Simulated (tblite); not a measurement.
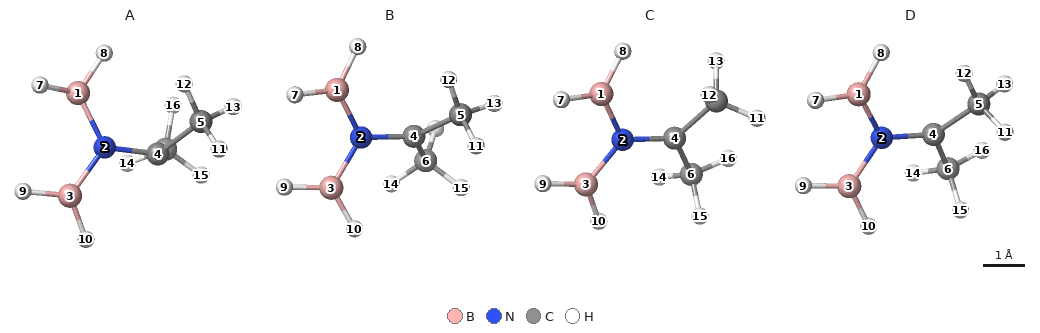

4 geometries from one relaxation of C3H10B2N (multiplicity 2), in shuffled order. A ball-and-stick model, seen at a tilt.

These are results of tblite 0.8.0, GFN2-xTB geometry optimisation, gas phase, not measurements. 

Put them in the order of the run, from the start to the converged end.

A, B, D, C. They are steps 0, 58, 107, 154, at +0.925 eV, +0.136 eV, +0.060 eV relative to the last. After 154 geometry steps the energy has fallen by 0.925 eV. H16 moves most after the best rigid fit: 1.56 Å. By element the largest moves are H 1.56 Å, B 0.70 Å, C 0.68 Å, N 0.22 Å. Some distances before and after: B1–N2 1.481 → 1.438 Å, C5–H11 1.128 → 1.089 Å, B1–H8 1.199 → 1.171 Å, C5–H13 1.121 → 1.095 Å. Bond angles that change, for instance: C5–C4–C6 109.9° → 117.9°, H7–B1–H8 114.8° → 120.4°, N2–C4–C5 115.3° → 120.4°.

The GFN2-xTB geometry optimisation behind this (16 atoms in its input) took 0.61 s of wall time on one thread of Arm Neoverse V2, with a peak memory of 0.18 GiB. The host was shared with other jobs.
